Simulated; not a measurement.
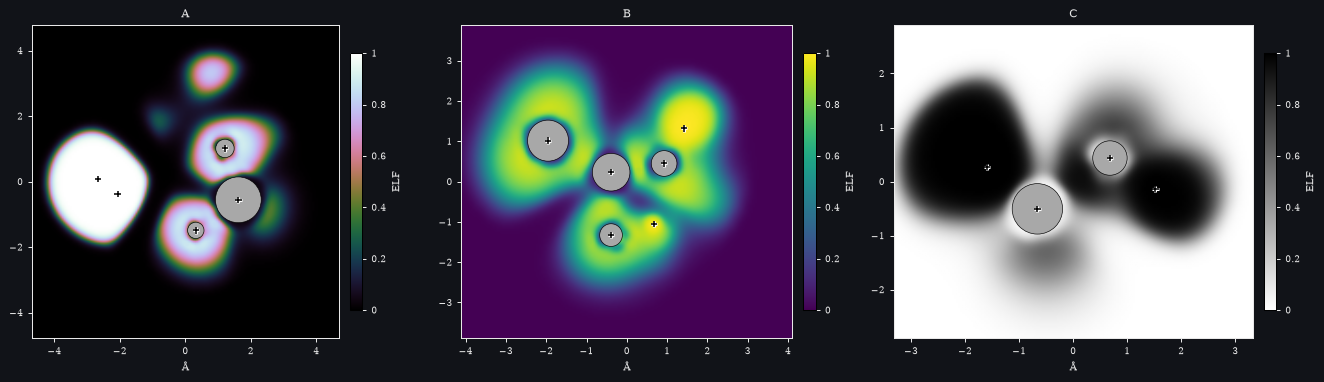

The ELF of 3 systems, each on a plane through atoms (crosses mark nuclei in the plane; grey discs cover the cores).

Theory: RKS PBE0-D4/def2-TZVPP.

System 1: BH₆N, the plane of atoms B1, N2 and H7. The product side of a reaction path; geometry: PBE0-D4/def2-TZVP.

```xyz
8

B    -0.0629   -0.7505   -0.3614
N     0.0605    0.7219    0.3476
H     0.2580   -1.5458    0.4955
H    -1.2241   -0.8480   -0.6956
H    -0.1841    1.4596   -0.3049
H     0.7052   -0.7194   -1.2988
H    -0.5603    0.7920    1.1473
H     1.0078    0.8902    0.6703
```

System 2: CH₅FOSi···H₂, the plane of atoms O3, Si1 and F8. The product side of a reaction path; geometry: PBE0-D4/def2-TZVP.

```xyz
11

Si    0.2675    1.1787    0.9877
H     1.9018   -2.4880   -0.6503
O    -0.8757    0.0972    0.5966
C    -1.2435   -0.2688   -0.7169
H     0.1310    2.4066    0.1666
H     0.1631    1.4065    2.4407
H     1.9798   -1.8245   -0.3161
F     1.7294    0.6077    0.6812
H    -0.5748   -1.0436   -1.1012
H    -2.2607   -0.6617   -0.6903
H    -1.2181    0.5899   -1.3977
```

System 3: BClH₃NO, the plane of atoms O2, B1 and N3. A transition-state structure; geometry: PBE0-D4/def2-TZVP.

```yaml
atoms:
  - { symbol: B, position_ang: [-0.2792, 0.2581, -0.3546] }
  - { symbol: O, position_ang: [0.5484, 0.5627, 0.9329] }
  - { symbol: N, position_ang: [-0.4948, -1.0439, -0.1722] }
  - { symbol: H, position_ang: [0.3729, -0.5158, 0.9731] }
  - { symbol: Cl, position_ang: [-0.5655, 1.6047, -1.4351] }
  - { symbol: H, position_ang: [1.4703, 0.8053, 0.7797] }
  - { symbol: H, position_ang: [-1.0521, -1.6713, -0.7238] }
```

### Which map belongs to which system?

Panel A is system 2, CH₅FOSi···H₂: the plane holds Si, H, O and F. F8···H7 (2.64 Å): the ELF dips to about 0 between them (a non-bonded, intermolecular contact). Panel B is system 3, BClH₃NO: the plane holds B, O, N, H and Cl. B–N (1.33 Å): the ELF peaks at about 0.90 between the atoms (a short, strongly polar bond). Panel C is system 1, BH₆N: the plane holds B, N and H. B–N (1.64 Å): the ELF peaks at about 0.95 between the atoms; a polar covalent bond.

Cost: 3 timed runs behind this (PBE0-D4/def2-TZVPP; inputs of 7 to 11 atoms) took 1.1 to 2.5 s of wall time each, on 2 to 4 threads of Arm Neoverse V1 or Arm Neoverse V2. Launch command of the longest: `dft run in.yaml --threads 2 --pin off --events-out ev --progress --plain --max-ram 4352MiB`. The hosts were shared, and the program was a development build.
